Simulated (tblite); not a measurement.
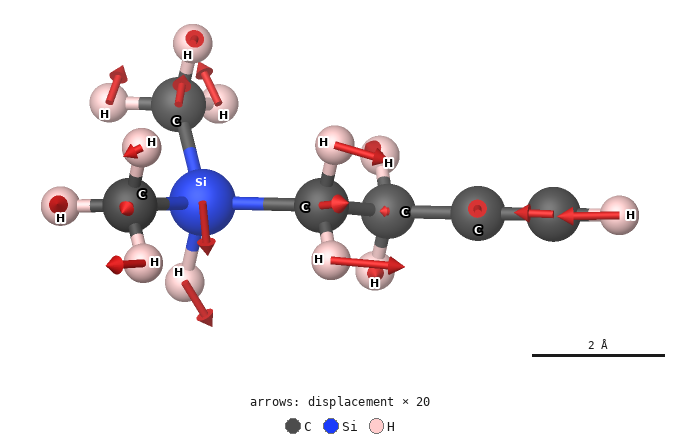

This is a relaxation of C$_{6}$H$_{12}$Si. The starting structure is drawn; red arrows show the displacements, magnified 20 times. The two geometries are superimposed by the best rigid fit.

The picture is a ball-and-stick view, seen from a free direction.

These are results of tblite 0.8.0, GFN2-xTB geometry optimisation, gas phase, not measurements. 

What did the optimiser do to the structure, and how much energy did it gain?

After 26 geometry steps the energy has fallen by 2.62 kcal/mol. The atom that moves furthest after the best rigid fit is an H atom (0.058 Å). By element the largest moves are H 0.058 Å, Si 0.046 Å, C 0.033 Å. Some distances before and after: C–Si 1.851 → 1.904 Å, C–Si 1.868 → 1.901 Å, C–Si 1.881 → 1.909 Å, C–C 1.218 → 1.197 Å. Bond angles that change, for instance: Si–C–H 107.6° → 110.4°, C–C–Si 115.5° → 113.0°.

The GFN2-xTB geometry optimisation behind this (19 atoms in its input) needed 0.32 s of wall time on one thread of Arm Neoverse N1, with a peak memory of 0.18 GiB. The host was shared with other jobs, which can slow a run.
